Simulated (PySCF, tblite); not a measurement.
# C4H15NSi3: geometry, infrared bands and NMR shifts, part 2 of 2

tblite 0.8.0 and PySCF 2.14.0. Atoms count from 0. Earlier steps stand in the parts before.

**3. Vibrational analysis with GFN2-xTB**

What the job is given:

```
{"job": {"kind": "ir", "xc": "GFN2-xTB", "basis": "xTB"}, "charge": 0, "multiplicity": 1}
C     -3.253622    -0.078700     0.956008
C     -2.688149    -0.088896    -0.243509
C     -3.511940     0.090176    -1.482487
Si    -0.830245    -0.327969    -0.515965
C      0.086445    -0.464744     1.135723
Si     1.955129    -0.739063     0.998530
N      2.615768     0.605407     0.136437
Si     4.266788     0.896617    -0.285786
H     -4.317270     0.057376     1.091855
H     -2.679834    -0.204389     1.858976
H     -4.567560     0.216482    -1.248315
H     -3.397382    -0.773972    -2.135192
H     -3.168096     0.962368    -2.036469
H     -0.348658     0.828821    -1.293075
H     -0.629646    -1.543698    -1.319515
H     -0.099329     0.431992     1.726637
H     -0.329477    -1.294289     1.705213
H      2.252115    -1.984077     0.279333
H      2.573052    -0.802412     2.331512
H      1.951076     1.294760    -0.170238
H      4.270941     2.153056    -1.036411
H      4.768901    -0.211727    -1.101646
H      5.076241     1.003864     0.931401
```

The program printed:

```text
mode    cm-1     km/mol
  1     -85.6     36.61
  2      22.9      0.00
  3      30.5      0.04
  4      37.5      0.36
  5      62.6      2.67
  6      95.5      0.47
  7     128.6      0.17
  8     135.9      0.64
  9     147.2     30.93
 10     158.1      1.62
 11     249.0      3.70
 12     271.7      2.22
 13     312.0      0.84
 14     390.3      3.72
 15     464.5     51.10
 16     482.1     34.15
 17     546.8      5.16
 18     572.6     45.44
 19     593.4      9.33
 20     611.0     94.32
 21     630.7     36.64
 22     654.9     39.20
 23     689.3      3.61
 24     706.4     53.51
 25     721.9    527.56
 26     733.5     36.88
 27     759.6    117.12
 28     762.8    302.27
 29     787.6    589.02
 30     797.6     11.14
 31     804.7    129.38
 32     829.4    627.13
 33     843.7     51.73
 34     909.4     25.84
 35     967.1     11.87
 36     992.4    271.80
 37    1012.8     14.37
 38    1025.5      5.29
 39    1039.2      0.24
 40    1141.4    137.91
 41    1196.1    342.68
 42    1221.3      5.76
 43    1399.9      2.10
 44    1426.4      1.66
 45    1463.4      0.06
 46    1483.0      7.00
 47    1492.5      2.37
 48    1685.9      7.92
 49    2160.8    347.36
 50    2179.1    166.89
 51    2197.1    262.51
 52    2218.0    110.42
 53    2222.9    671.46
 54    2243.1    474.25
 55    2248.2    239.69
 56    2975.9     42.41
 57    2993.0     26.94
 58    3003.2     34.54
 59    3015.0     43.48
 60    3020.0     27.98
 61    3058.7     73.31
 62    3107.8     40.46
 63    3495.1      0.08
```

Which atoms move in the most intense modes:

```
cm⁻¹  km/mol                         atoms
 722   527.6  H13 43 %, H14 26 %, Si3 12 %
 763   302.3            H20 38 %, H22 16 %
 788   589.0            H14 34 %, H13 32 %
 829   627.1   C4 19 %, H21 16 %, H22 16 %
1196   342.7             H19 71 %, N6 26 %
2161   347.4                      H13 91 %
2223   671.5  H22 59 %, H21 20 %, H17 15 %
2243   474.2            H21 53 %, H22 28 %
```

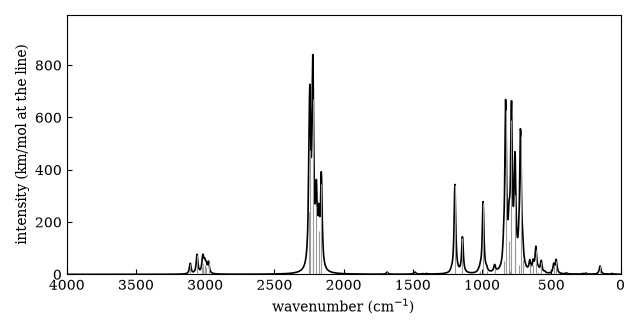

The infrared spectrum from these modes, unscaled. Lines are broadened to a width of 14 cm⁻¹ (Lorentzian).

**4. Shielding tensors: PBE0/pcSseg-1**

The job, as its differences from that of step 3:

```diff
@@ -1,2 +1,2 @@
-{"job": {"kind": "ir", "xc": "GFN2-xTB", "basis": "xTB"}, "charge": 0, "multiplicity": 1}
+{"job": {"kind": "nmr", "xc": "PBE0", "basis": "pcSseg-1"}, "charge": 0, "multiplicity": 1}
 C     -3.253622    -0.078700     0.956008
```

Level: GIAO PBE0/pcSseg-1 NMR shielding, non-relativistic, gas phase.

The program printed:

```text
coarse grid: 19584 points
cycle   1  E = -1083.8878451409  dE =  4.363e-01  |g| = 6.111e-01  |ddm| = 4.232e+00
cycle   2  E = -1083.8318267210  dE =  5.602e-02  |g| = 7.796e-01  |ddm| = 1.218e+00
cycle   3  E = -1083.9741123120  dE = -1.423e-01  |g| = 8.641e-02  |ddm| = 7.833e-01
cycle   4  E = -1083.9755545914  dE = -1.442e-03  |g| = 3.374e-02  |ddm| = 1.046e-01
cycle   5  E = -1083.9758251071  dE = -2.705e-04  |g| = 6.427e-03  |ddm| = 3.477e-02
cycle   6  E = -1083.9758349412  dE = -9.834e-06  |g| = 2.428e-03  |ddm| = 9.860e-03
final grid: 172184 points
cycle   7  E = -1084.0190872295  dE = -3.062e-05  |g| = 8.965e-03  |ddm| = 2.779e-02
cycle   8  E = -1084.0190729642  dE =  1.427e-05  |g| = 1.178e-02  |ddm| = 1.776e-02
cycle   9  E = -1084.0191068433  dE = -3.388e-05  |g| = 1.185e-03  |ddm| = 1.046e-02
cycle  10  E = -1084.0191071728  dE = -3.295e-07  |g| = 3.250e-04  |ddm| = 1.267e-03
cycle  11  E = -1084.0191071972  dE = -2.437e-08  |g| = 1.017e-04  |ddm| = 3.314e-04
cycle  12  E = -1084.0191071994  dE = -2.205e-09  |g| = 3.181e-05  |ddm| = 9.082e-05
cycle  13  E = -1084.0191071996  dE = -2.337e-10  |g| = 8.195e-06  |ddm| = 4.049e-05
converged SCF energy = -1084.0191071996

GIAO shielding tensors (ppm)
atom      isotropic    diamagn.    paramagn.     s11        s22        s33       span
  0 C       53.107     253.807    -200.700    -60.096     70.242    149.175    209.271
  1 C       34.737     264.819    -230.082    -78.447      6.722    175.935    254.383
  2 C      159.102     245.254     -86.151    143.890    146.343    187.075     43.185
  3 Si     397.212     885.527    -488.315    345.635    398.522    447.478    101.843
  4 C      195.659     262.567     -66.908    184.594    196.387    205.994     21.400
  5 Si     381.116     881.762    -500.645    352.996    359.204    431.149     78.153
  6 N      269.640     329.912     -60.273    242.962    273.265    292.693     49.731
  7 Si     406.904     878.951    -472.047    358.470    391.990    470.252    111.782
  8 H       25.595      30.170      -4.575     22.867     24.906     29.012      6.144
  9 H       26.103      34.562      -8.460     23.655     23.972     30.682      7.027
 10 H       29.637      27.612       2.026     25.834     28.105     34.973      9.139
 11 H       29.625      28.213       1.412     25.533     28.617     34.725      9.192
 12 H       29.647      29.145       0.502     25.486     28.814     34.641      9.155
 13 H       27.374      34.235      -6.861     22.662     28.491     30.969      8.307
 14 H       27.298      33.001      -5.703     23.356     26.863     31.675      8.319
 15 H       31.497      36.272      -4.775     26.502     29.963     38.026     11.525
 16 H       31.824      34.565      -2.741     26.078     29.595     39.800     13.722
 17 H       26.755      31.042      -4.287     23.626     25.111     31.527      7.901
 18 H       26.545      29.955      -3.410     22.609     25.011     32.016      9.407
 19 H       32.194      38.775      -6.580     21.893     31.680     43.011     21.119
 20 H       27.017      27.982      -0.965     23.473     25.370     32.206      8.733
 21 H       26.960      27.933      -0.973     23.056     25.467     32.358      9.301
 22 H       26.959      27.232      -0.273     23.048     25.268     32.562      9.514
```

Wall time 93 s (1 thread of Arm Neoverse N1, shared host); peak memory 1.1 GiB.

The references, computed at this level on geometries of the same kind, shield at (ppm): ¹H TMS 31.72, ¹³C TMS 186.9, ²⁹Si TMS 349.2, ¹⁵N NH3 267.7. Their shielding less the atom's gives the shift. The references are single molecules in the gas phase, so shifts against H2O, NH3, PH3, H3PO4 or CFCl3 are not on the usual liquid scales and can be off by tens of ppm. Atoms listed in one row are averaged.

```
        atoms                            environment  σ (ppm)  δ (ppm)  δ scaled to CDCl3
           C1        fully substituted alkene carbon     34.7    152.2              146.6
           C0                   terminal =CH2 carbon     53.1    133.8              128.7
           C2                  allylic methyl carbon    159.1     27.8               25.2
           C4                 sp3 CH2 bonded to 2 Si    195.7     -8.7              -10.4
           H8     hydrogen on a terminal =CH2 carbon    25.60     6.12               5.88
           H9     hydrogen on a terminal =CH2 carbon    26.10     5.61               5.40
     H17, H18   hydrogen on a silicon bonded to C, N    26.65     5.07                  –
H20, H21, H22      hydrogen on a silicon bonded to N    26.98     4.74                  –
     H13, H14    hydrogen on a silicon bonded to 2 C    27.34     4.38                  –
H10, H11, H12   hydrogen on an allylic methyl carbon    29.64     2.08               2.07
     H15, H16  hydrogen on an sp3 CH2 bonded to 2 Si    31.66     0.06               0.16
          H19  hydrogen on a nitrogen bonded to 2 Si    32.19    -0.48                  –
          Si5            silicon bonded to C, N, 2 H    381.1    -32.0                  –
          Si3             silicon bonded to 2 C, 2 H    397.2    -48.1                  –
          Si7               silicon bonded to N, 3 H    406.9    -57.7                  –
           N6             nitrogen bonded to 2 Si, H    269.6     -1.9                  –
```

The scaled column applies a straight-line fit of computed shieldings to shifts measured in CDCl3 (root-mean-square error 0.16 ppm for H, 1.9 ppm for C).

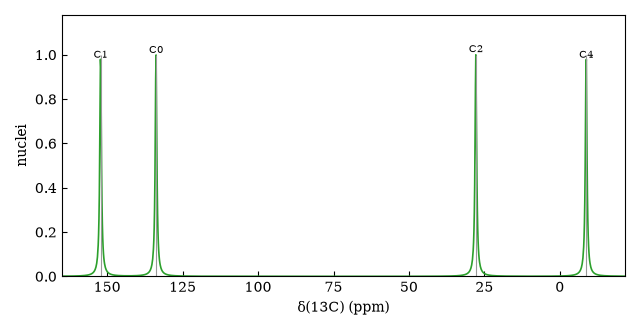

¹³C lines at the computed shifts, without couplings. Lines are broadened to a width of 0.64 ppm (Lorentzian).

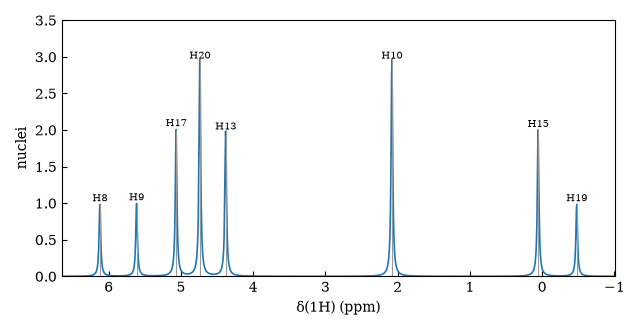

¹H lines at the computed shifts, without couplings. Lines are broadened to a width of 0.03 ppm (Lorentzian).

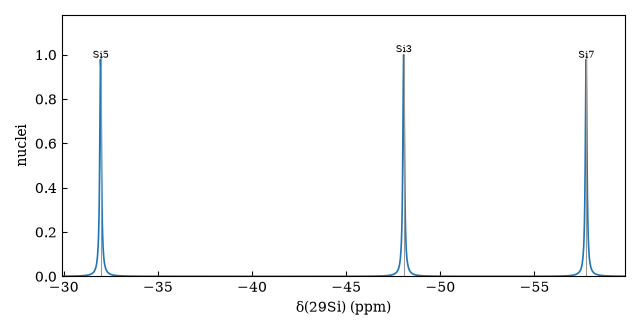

²⁹Si lines at the computed shifts, without couplings. Lines are broadened to a width of 0.10 ppm (Lorentzian).

The run also stored atomic charges by several schemes (e):

```
atoms  Mulliken    IAO  Hirshfeld  ESP fit
   C0     -0.10  -0.31      -0.10    -0.51
   C1     -0.59  -0.24      -0.08     0.16
   C2     -0.19  -0.42      -0.12    -0.53
  Si3      0.72   0.75       0.33     0.42
   C4     -0.89  -0.83      -0.25    -0.79
  Si5      0.82   0.90       0.37     0.72
   N6     -0.85  -0.95      -0.33    -0.77
  Si7      0.63   0.75       0.35     0.48
```

Mulliken charges:

C0 -0.10; C1 -0.59; C2 -0.19; Si3 0.72; C4 -0.89; Si5 0.82; N6 -0.85; Si7 0.63; H8 0.11; H9 0.11; H10 0.11; H11 0.13; H12 0.13; H13 -0.09; H14 -0.07; H15 0.17; H16 0.17; H17 -0.10; H18 -0.10; H19 0.23; H20 -0.11; H21 -0.11; H22 -0.11

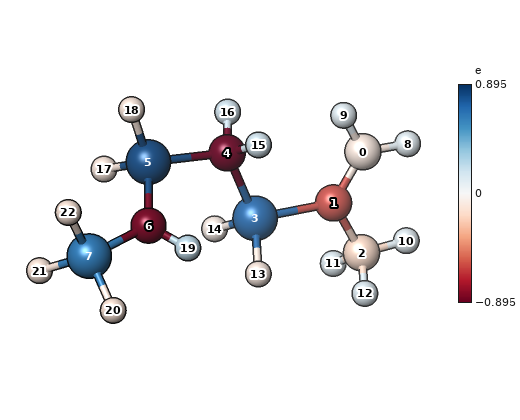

Mulliken charges, as colours on the atoms.

Mayer bond orders: C0–C1 1.98, C1–C2 1.05, C1–Si3 0.85, Si3–C4 0.92, C4–Si5 0.92, Si5–N6 0.93, N6–Si7 0.96.

**5. Outcome**

The summary covers parts 1 to 2.

| quantity | value |
| --- | --- |
| strongest single infrared mode (GFN2-xTB) | 2223 cm⁻¹, 671 km/mol |
| zero-point energy (GFN2-xTB) | 105.3 kcal/mol |
| ¹³C shifts against TMS (PBE0/pcSseg-1) | 152.2, 133.8, 27.8, -8.7 ppm |
| ¹H shifts against TMS (PBE0/pcSseg-1, means over atoms taken as alike) | 6.12, 5.61, 5.07, 4.74, 4.38, 2.08, 0.06, -0.48 ppm |
| ²⁹Si shifts against TMS (PBE0/pcSseg-1) | -32.0, -48.1, -57.7 ppm |
| ¹⁵N shifts against NH3 (PBE0/pcSseg-1) | -1.9 ppm |

What this shows: Relaxing lowered the energy by 0.957 eV in 285 steps; the close pair that moved most is N6–Si7, from 1.817 to 1.729 Å. The lowest mode is imaginary (86i cm⁻¹), so the xTB geometry is not a minimum. The strongest single mode, at 2223 cm⁻¹, moves mainly H22. Unscaled tight-binding wavenumbers are off by several per cent, some by more. Its intensities can rank the bands wrongly. C1 (fully substituted alkene carbon) lies farthest downfield among carbon, at 152.2 ppm; the olefinic region. At PBE0/pcSseg-1: The widest tensor belongs to C1: span 254 ppm, with a paramagnetic part of -230 ppm.
